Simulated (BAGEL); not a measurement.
# singlet SiH2O2F− at 6 levels

We compute a comparison of 6 runs (HF/3-21G, HF/6-31G*, HF/aug-cc-pVDZ, B3LYP/6-31G*, B3LYP/aug-cc-pVDZ, RI-MP2/aug-cc-pVDZ) of singlet SiH2O2F−. 

Program for the calculation: BAGEL 1.2.2.

3 further runs of the same task are left out: 2 that didn't finish, 1 set aside as unsound or not needed.

## Step 1: The system as given

SiH2O2F− has 6 atoms, charge -1, and is taken as a singlet. As SMILES of the parent species, `O[Si](O)F`. The shape is that of a PBE0-D4/def2-TZVP optimisation. This is one conformer, not always the lowest. That shape belongs to the parent species and isn't relaxed for this state.

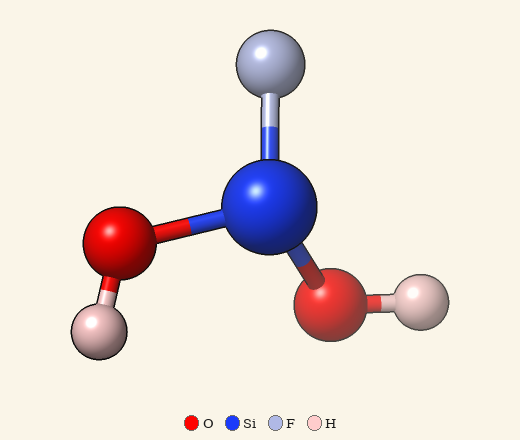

Viewed from a chosen angle; oxygen red, silicon blue, fluorine light blue, hydrogen pink.

## Step 2: The energy at HF/3-21G (density fitting with qzvpp-jkfit) (run 1)

Input file input.json:

```json
{ "bagel": [

{
  "title": "molecule",
  "basis": "3-21g",
  "df_basis": "qzvpp-jkfit",
  "angstrom": true,
  "geometry": [
    { "atom": "O", "xyz": [      -0.887300,       1.032000,      -0.626300 ] },
    { "atom": "Si", "xyz": [       0.382900,       0.026200,      -0.446500 ] },
    { "atom": "O", "xyz": [       0.346300,      -0.560700,       1.083400 ] },
    { "atom": "F", "xyz": [       0.159400,      -1.133900,      -1.516300 ] },
    { "atom": "H", "xyz": [      -1.051600,       1.658800,       0.081100 ] },
    { "atom": "H", "xyz": [       1.092300,      -1.086600,       1.378500 ] }
  ]
},

{ "title": "hf", "charge": -1 },

{ "title": "print", "file": "orbitals.molden", "orbitals": true }

]}
```

Run with:

```console
$ BAGEL_NUM_THREADS=1 BAGEL input.json > input.out
```

What it wrote:

```text
* using 1 threads per process

  ===============================================================
  ===============================================================

  *** Geometry ***

  { "atom" : "O", "xyz" : [     -1.676754,      1.950197,     -1.183535 ] },
  { "atom" : "Si", "xyz" : [      0.723576,      0.049511,     -0.843763 ] },
  { "atom" : "O", "xyz" : [      0.654412,     -1.059569,      2.047329 ] },
  { "atom" : "F", "xyz" : [      0.301222,     -2.142760,     -2.865392 ] },
  { "atom" : "H", "xyz" : [     -1.987236,      3.134678,      0.153257 ] },
  { "atom" : "H", "xyz" : [      2.064148,     -2.053376,      2.604987 ] },

  Number of auxiliary basis functions:      395

  Since a DF basis is specified, we compute 2- and 3-index integrals:
    o Being stored without compression. Storage requirement is 0.006 GB

  Number of basis functions:       44
  Number of electrons      :       41

    * METHOD: MOLECULE                             0.07

  *** RHF ***

  === Nuclear Repulsion ===
   177.5318123184

      * DIIS with orbital gradients will be used.

  === RHF iteration (3-21g) ===
      0       -536.17510005          0.04204170           0.02
      1       -536.36964736          0.02227555           0.01
      2       -536.43380467          0.00148240           0.01
      3       -536.43511799          0.00038736           0.01
      4       -536.43521808          0.00017194           0.01
      5       -536.43523642          0.00003992           0.01
      6       -536.43523777          0.00000963           0.01
      7       -536.43523784          0.00000274           0.01
      8       -536.43523785          0.00000112           0.01
      9       -536.43523785          0.00000038           0.01
     10       -536.43523785          0.00000011           0.01
     11       -536.43523785          0.00000005           0.01
     12       -536.43523785          0.00000002           0.01
     13       -536.43523785          0.00000000           0.01
    * SCF iteration converged.

    * Permanent dipole moment:
           (    0.484087,     0.295300,    -1.018632) a.u.

    * METHOD: HF                                   0.25

    * METHOD: PRINT                                0.00

  ===============================================================
```

It took 0.46 s on 1 thread of Intel Xeon 6975P-C (Granite Rapids), shared host; peak memory 0.079 GiB.

## Step 3: The energy at HF/6-31G(d) (density fitting with qzvpp-jkfit, spherical functions) (run 2)

Input file input.json:

```json
{ "bagel" : [

{
  "title" : "molecule",
  "basis" : "6-31gs.json",
  "df_basis" : "qzvpp-jkfit",
  "angstrom" : true,
  "geometry" : [
    { "atom" : "O", "xyz" : [   -0.887300,    1.032000,   -0.626300 ] },
    { "atom" : "Si", "xyz" : [    0.382900,    0.026200,   -0.446500 ] },
    { "atom" : "O", "xyz" : [    0.346300,   -0.560700,    1.083400 ] },
    { "atom" : "F", "xyz" : [    0.159400,   -1.133900,   -1.516300 ] },
    { "atom" : "H", "xyz" : [   -1.051600,    1.658800,    0.081100 ] },
    { "atom" : "H", "xyz" : [    1.092300,   -1.086600,    1.378500 ] }
  ]
},
{
  "title" : "hf",
  "charge" : -1
},
{
  "title" : "print",
  "file" : "orbitals.molden",
  "orbitals" : true
}

]}
```

The basis set 6-31G* is read from a file made from the Basis Set Exchange's data (not shown).

Run with:

```console
$ BAGEL_NUM_THREADS=1 BAGEL input.json > input.out
```

What it wrote:

```text
* using 1 threads per process

  ===============================================================
  ===============================================================

  *** Geometry ***

  { "atom" : "O", "xyz" : [     -1.676754,      1.950197,     -1.183535 ] },
  { "atom" : "Si", "xyz" : [      0.723576,      0.049511,     -0.843763 ] },
  { "atom" : "O", "xyz" : [      0.654412,     -1.059569,      2.047329 ] },
  { "atom" : "F", "xyz" : [      0.301222,     -2.142760,     -2.865392 ] },
  { "atom" : "H", "xyz" : [     -1.987236,      3.134678,      0.153257 ] },
  { "atom" : "H", "xyz" : [      2.064148,     -2.053376,      2.604987 ] },

  Number of auxiliary basis functions:      395

  Since a DF basis is specified, we compute 2- and 3-index integrals:
    o Being stored without compression. Storage requirement is 0.013 GB

  Number of basis functions:       64
  Number of electrons      :       41

    * METHOD: MOLECULE                             0.10

  *** RHF ***

  === Nuclear Repulsion ===
   177.5318123184

      * DIIS with orbital gradients will be used.

  === RHF iteration (6-31gs.json) ===
      0       -538.92031420          0.03367002           0.03
      1       -539.17107378          0.02126015           0.02
      2       -539.30908193          0.00153571           0.02
      3       -539.31122285          0.00038717           0.02
      4       -539.31138425          0.00016300           0.02
      5       -539.31141985          0.00006146           0.02
      6       -539.31142458          0.00001903           0.02
      7       -539.31142507          0.00000414           0.02
      8       -539.31142510          0.00000146           0.02
      9       -539.31142510          0.00000066           0.02
     10       -539.31142510          0.00000021           0.02
     11       -539.31142510          0.00000006           0.02
     12       -539.31142510          0.00000002           0.02
     13       -539.31142510          0.00000001           0.02
     14       -539.31142510          0.00000000           0.02
    * SCF iteration converged.

    * Permanent dipole moment:
           (    0.806156,     0.415241,    -0.972103) a.u.

    * METHOD: HF                                   0.43

    * METHOD: PRINT                                0.00

  ===============================================================
```

Run time: 0.71 s. Hardware: 1 thread of Intel Xeon 6975P-C (Granite Rapids), shared host; peak memory 0.082 GiB.

## Step 4: A single-point energy at HF/aug-cc-pVDZ (density fitting with qzvpp-jkfit) (run 3)

Input file calc.json:

```json
{ "bagel": [

{
  "title": "molecule",
  "basis": "aug-cc-pvdz.json",
  "df_basis": "qzvpp-jkfit",
  "angstrom": true,
  "geometry": [
    { "atom": "O", "xyz": [      -0.887300,       1.032000,      -0.626300 ] },
    { "atom": "Si", "xyz": [       0.382900,       0.026200,      -0.446500 ] },
    { "atom": "O", "xyz": [       0.346300,      -0.560700,       1.083400 ] },
    { "atom": "F", "xyz": [       0.159400,      -1.133900,      -1.516300 ] },
    { "atom": "H", "xyz": [      -1.051600,       1.658800,       0.081100 ] },
    { "atom": "H", "xyz": [       1.092300,      -1.086600,       1.378500 ] }
  ]
},

{ "title": "hf", "charge": -1 },

{ "title": "print", "file": "orbitals.molden", "orbitals": true }

]}
```

The basis set aug-cc-pVDZ is read from a file made from the Basis Set Exchange's data (not shown).

Run with:

```console
$ BAGEL_NUM_THREADS=1 BAGEL calc.json > calc.out
```

What it wrote:

```text
* using 1 threads per process

  ===============================================================
  ===============================================================

  *** Geometry ***

  { "atom" : "O", "xyz" : [     -1.676754,      1.950197,     -1.183535 ] },
  { "atom" : "Si", "xyz" : [      0.723576,      0.049511,     -0.843763 ] },
  { "atom" : "O", "xyz" : [      0.654412,     -1.059569,      2.047329 ] },
  { "atom" : "F", "xyz" : [      0.301222,     -2.142760,     -2.865392 ] },
  { "atom" : "H", "xyz" : [     -1.987236,      3.134678,      0.153257 ] },
  { "atom" : "H", "xyz" : [      2.064148,     -2.053376,      2.604987 ] },

  Number of auxiliary basis functions:      395

  Since a DF basis is specified, we compute 2- and 3-index integrals:
    o Being stored without compression. Storage requirement is 0.041 GB

  Number of basis functions:      114
  Number of electrons      :       41

    * METHOD: MOLECULE                             0.14

  *** RHF ***

  === Nuclear Repulsion ===
   177.5318123184

      * DIIS with orbital gradients will be used.

  === RHF iteration (aug-cc-pvdz.json) ===
      0       -538.88600727          0.02171707           0.06
      1       -539.15131611          0.01859430           0.05
      2       -539.39639062          0.00210989           0.05
      3       -539.40227060          0.00060063           0.05
      4       -539.40276652          0.00021498           0.05
      5       -539.40287937          0.00008022           0.05
      6       -539.40289142          0.00003171           0.05
      7       -539.40289380          0.00001107           0.05
      8       -539.40289401          0.00000465           0.05
      9       -539.40289406          0.00000216           0.05
     10       -539.40289407          0.00000088           0.05
     11       -539.40289407          0.00000037           0.05
     12       -539.40289407          0.00000017           0.05
     13       -539.40289407          0.00000007           0.05
     14       -539.40289407          0.00000002           0.05
     15       -539.40289407          0.00000001           0.05
    * SCF iteration converged.

    * Permanent dipole moment:
           (    1.229601,     0.533672,    -0.876204) a.u.

    * METHOD: HF                                   0.95

    * METHOD: PRINT                                0.01

  ===============================================================
```

It took 1.2 s on 1 thread of Intel Xeon 6975P-C (Granite Rapids), shared host; peak memory 0.13 GiB.

Runs 4 to 5 aren't shown in full; the table further down has their settings and results.

## Step 5: A single-point energy at RI-MP2/aug-cc-pVDZ (density fitting with qzvpp-jkfit) (run 6)

Input file input.json:

```json
{ "bagel": [

{
  "title": "molecule",
  "basis": "aug-cc-pvdz.json",
  "df_basis": "qzvpp-jkfit",
  "angstrom": "true",
  "geometry": [
    { "atom": "O", "xyz": [      -0.887300,       1.032000,      -0.626300 ] },
    { "atom": "Si", "xyz": [       0.382900,       0.026200,      -0.446500 ] },
    { "atom": "O", "xyz": [       0.346300,      -0.560700,       1.083400 ] },
    { "atom": "F", "xyz": [       0.159400,      -1.133900,      -1.516300 ] },
    { "atom": "H", "xyz": [      -1.051600,       1.658800,       0.081100 ] },
    { "atom": "H", "xyz": [       1.092300,      -1.086600,       1.378500 ] }
  ]
},

{
  "title": "hf",
  "charge": -1
},

{
  "title": "mp2",
  "charge": -1,
  "ncore": 8
}

]}
```

The basis set aug-cc-pVDZ is read from a file made from the Basis Set Exchange's data (not shown).

Run with:

```console
$ BAGEL_NUM_THREADS=1 BAGEL input.json > input.out
```

What it wrote:

```text
* using 1 threads per process

  ===============================================================
  ===============================================================

  *** Geometry ***

  { "atom" : "O", "xyz" : [     -1.676754,      1.950197,     -1.183535 ] },
  { "atom" : "Si", "xyz" : [      0.723576,      0.049511,     -0.843763 ] },
  { "atom" : "O", "xyz" : [      0.654412,     -1.059569,      2.047329 ] },
  { "atom" : "F", "xyz" : [      0.301222,     -2.142760,     -2.865392 ] },
  { "atom" : "H", "xyz" : [     -1.987236,      3.134678,      0.153257 ] },
  { "atom" : "H", "xyz" : [      2.064148,     -2.053376,      2.604987 ] },

  Number of auxiliary basis functions:      395

  Since a DF basis is specified, we compute 2- and 3-index integrals:
    o Being stored without compression. Storage requirement is 0.041 GB

  Number of basis functions:      114
  Number of electrons      :       41

    * METHOD: MOLECULE                             0.18

  *** RHF ***

  === Nuclear Repulsion ===
   177.5318123184

      * DIIS with orbital gradients will be used.

  === RHF iteration (aug-cc-pvdz.json) ===
      0       -538.88600727          0.02171707           0.05
      1       -539.15131611          0.01859430           0.05
      2       -539.39639062          0.00210989           0.05
      3       -539.40227060          0.00060063           0.05
      4       -539.40276652          0.00021498           0.05
      5       -539.40287937          0.00008022           0.05
      6       -539.40289142          0.00003171           0.05
      7       -539.40289380          0.00001107           0.05
      8       -539.40289401          0.00000465           0.05
      9       -539.40289406          0.00000216           0.05
     10       -539.40289407          0.00000088           0.05
     11       -539.40289407          0.00000037           0.05
     12       -539.40289407          0.00000017           0.05
     13       -539.40289407          0.00000007           0.05
     14       -539.40289407          0.00000002           0.05
     15       -539.40289407          0.00000001           0.05
    * SCF iteration converged.

    * Permanent dipole moment:
           (    1.229601,     0.533672,    -0.876204) a.u.

    * METHOD: HF                                   0.95

  *** RHF ***

  === Nuclear Repulsion ===
   177.5318123184

      * DIIS with orbital gradients will be used.

  === RHF iteration (aug-cc-pvdz.json) ===
      0       -539.40289407          0.00000001           0.05
    * SCF iteration converged.

    * Permanent dipole moment:
           (    1.229599,     0.533671,    -0.876203) a.u.

  === DF-MP2 calculation ===

    * freezing 8 orbitals
    * 3-index integral transformation done
    * assembly done

      MP2 correlation energy:   -0.7221580067      0.04

      MP2 total energy:       -540.1250520750

    * METHOD: MP2                                  0.16

  ===============================================================
```

Run time: 1.4 s. Hardware: 1 thread of Intel Xeon 6975P-C (Granite Rapids), shared host; peak memory 0.13 GiB.

## Step 6: The series

| run | level | frozen core orbitals | energy (Eh) | HOMO energy (eV) | LUMO energy (eV) | HOMO–LUMO gap (eV) | wall time |
| --- | --- | --- | --- | --- | --- | --- | --- |
| 1 | HF/3-21G (density fitting with qzvpp-jkfit) | – | -536.435238 | 0.06 | 12.12 | 12.06 | 0.46 s |
| 2 | HF/6-31G* (density fitting with qzvpp-jkfit, spherical functions) | – | -539.311425 | 0.00 | 10.65 | 10.66 | 0.71 s |
| 3 | HF/aug-cc-pVDZ (density fitting with qzvpp-jkfit) | – | -539.402894 | -1.00 | 4.20 | 5.19 | 1.2 s |
| 4 | B3LYP/6-31G* (density fitting with qzvpp-jkfit, spherical functions) | – | -541.062352 | 2.47 | 7.03 | 4.56 | 3.9 s |
| 5 | B3LYP/aug-cc-pVDZ (density fitting with qzvpp-jkfit) | – | -541.172943 | 0.68 | 2.96 | 2.28 | 6.9 s |
| 6 | RI-MP2/aug-cc-pVDZ (density fitting with qzvpp-jkfit) | 8 | -540.125052 | – | – | – | 1.4 s |

## Step 7: What came out

| quantity | value |
| --- | --- |
| run 6: total energy | -540.12505 Eh |
| run 6: correlation energy (8 core orbitals frozen) | -722.2 mEh |

Over runs 1, 2, 3, 4, 5 the HOMO–LUMO gap runs from 2.28 eV (B3LYP/aug-cc-pVDZ) to 12.06 eV (HF/3-21G). The two ends differ in method and basis. The empty levels of an anion lie above zero and hang on the basis. In runs 1, 4, 5 the HOMO lies above zero, so the outermost electron may be held by the basis alone. All runs together took 15 s, the longest 6.9 s.
